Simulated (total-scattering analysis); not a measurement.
# G(r) of liquid Fe

The sample is liquid Fe at 1160 K, 800 atoms in a periodic box. The method: classical molecular dynamics, EAM Fe potential (Mendelev et al., Philos. Mag. 83, 3977 (2003)). The density is 7.39 g/cm³. All curves are averages over 8.4 ps. How it was made: 800 atoms placed at random at 7.03 g/cm³, melted at 2440 K for 8 ps, cooled at 50 K/ps. This is an undercooled liquid, since Fe melts at about 1811 K.

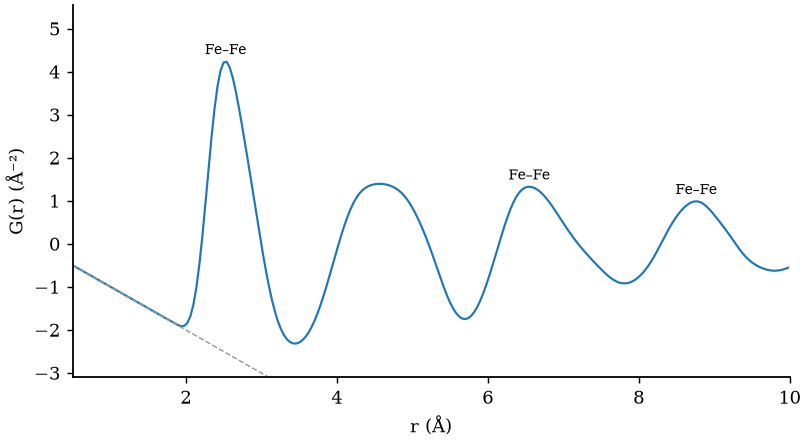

The first peak marks the nearest neighbours, whose g(r) is highest at 2.48 Å; up to the first minimum of g(r), at 3.40 Å, there are 13.1 of them. g(r) is still 0.3 there, so the count depends on where the shell is taken to end. Further peaks are lower, because the order fades with distance. At small r no two atoms meet, and G(r) follows −4πρ₀r (dashed) with ρ₀ = 0.0797 atoms per Å³. Measured curves are checked by that slope. The curve includes the broadening of a measurement up to Q = 20 Å⁻¹ with a Lorch window.

Values given without a source come from calculations.

The run (LAMMPS, dynamics of 45989 steps in all, Fe, 800 atoms) took 60 s on 1 thread of Arm Neoverse V1, shared host.
